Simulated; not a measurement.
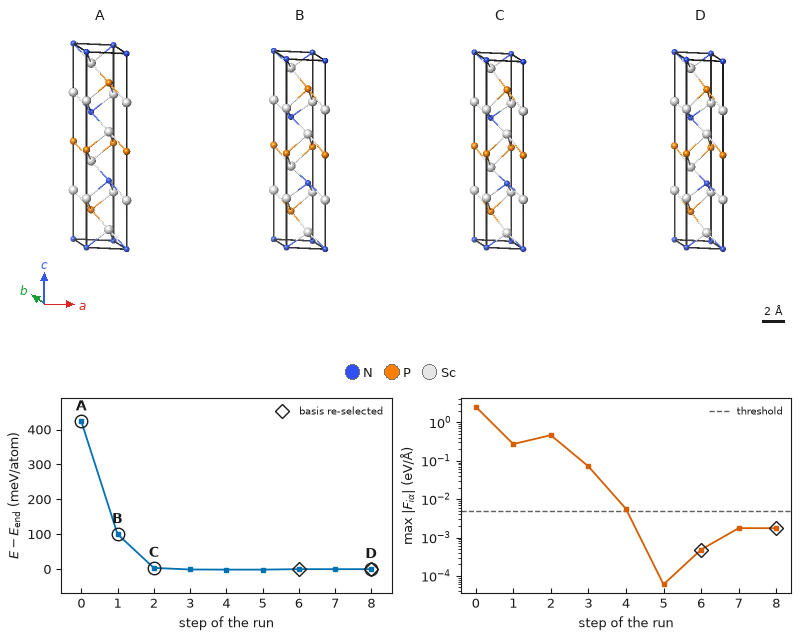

Frames of a relaxation of solid Sc2PN (a generated structure, set up in R-3m), marked on the history of the run. A ball-and-stick model of the conventional cell (3 times the calculation's cell), seen slightly off an axis. Lengths and directions refer to the drawn axes.

These are results of an electronic-structure code, DFT, PBE, plane waves, PAW, not measurements.

Input file:
```yaml
crystal:
  lattice:
    - [1.874146572, 1.0820390278, 6.1209370728]
    - [-1.874146572, 1.0820390278, 6.1209370728]
    - [0.0, -2.1640780557, 6.1209370728]
  atoms:
    - { symbol: "N", position: [1.0, 0.0, 0.0] }
    - { symbol: P, position: [0.5, 0.5, 0.5] }
    - { symbol: Sc, position: [0.25, 0.25, 0.25] }
    - { symbol: Sc, position: [0.75, 0.75, 0.75] }
kpoints:
  mp_grid: { grid: [8, 8, 8] }
hamiltonian:
  xc: pbe
scf:
  occupations: { method: fermi_dirac, width: 0.02 }
relax:
  f_tol: 0.005
  cell: {}
output:
  write_density: true
  write_potential: true
  elf: true
  volumetric_format: npy
```

Run as
```bash
dft run input.yaml --threads 2 --pin off --max-ram 2211MiB --backend cpu --events-out ev --progress --plain --runs-dir out
```

Describe the path.

The largest moves relative to the cell, 0.23 Å, are those of Sc3 and Sc4. Sc4 goes along −c. N and P stay in place. The volume changes by −20.8 %, with a = b 3.748 → 3.405 Å (−9.2 %), c 18.363 → 17.629 Å (−4.0 %). Among the contacts that change: Sc3–Sc4 3.748 → 3.169 Å, N1–Sc3 2.650 → 2.326 Å, P2–Sc3 2.650 → 2.596 Å. Bond angles that change, for instance: N1–Sc4–P2 180.0° → 171.5°, P2–Sc4–P2 90.0° → 82.0°, Sc3–P2–Sc4 90.0° → 98.0°. The space group stays R-3m (No. 166). Over 6 accepted moves (8 points after the start) the energy falls by 423 meV per atom. Largest force component: 2.6 eV/Å at the start, 0.0018 eV/Å at the end. Pressure: −16.26 GPa at the start and 0.01 GPa at the end. The SCF was repeated twice at an unchanged geometry on a basis and grid sized afresh for the cell, which shifted the energy by 1.3 meV per atom at most. The run took 96 s on 2 threads of Intel(R) Xeon(R) Processor @ 2.50GHz (Skylake/Cascade Lake), on a shared host, peak memory 0.46 GiB. From step 0 to 1: Sc atoms move most (0.19 Å), volume −10.2 %, energy −323 meV per atom. From step 1 to 2: Sc atoms move most (0.06 Å), volume −10.3 %, energy −96.5 meV per atom. From step 2 to 8: Sc atoms move most (0.02 Å), volume −1.6 %, energy −3.6 meV per atom.

```csv
step,"E − E(0), meV/atom","largest force component, eV/Å","pressure, GPa","volume, Å³/atom",note
0,0.00,2.5656,-16.26,18.619,
1,-323.09,0.2720,-12.53,16.722,
2,-419.63,0.4632,-1.91,14.992,
3,-424.19,0.0714,0.17,14.744,
4,-424.55,0.0056,-0.01,14.771,
5,-424.55,0.0001,0.00,14.770,
6,-423.21,0.0005,-0.16,14.770,"same geometry, new basis"
7,-423.24,0.0018,0.01,14.751,
8,-423.22,0.0018,0.01,14.751,"same geometry, new basis"
```
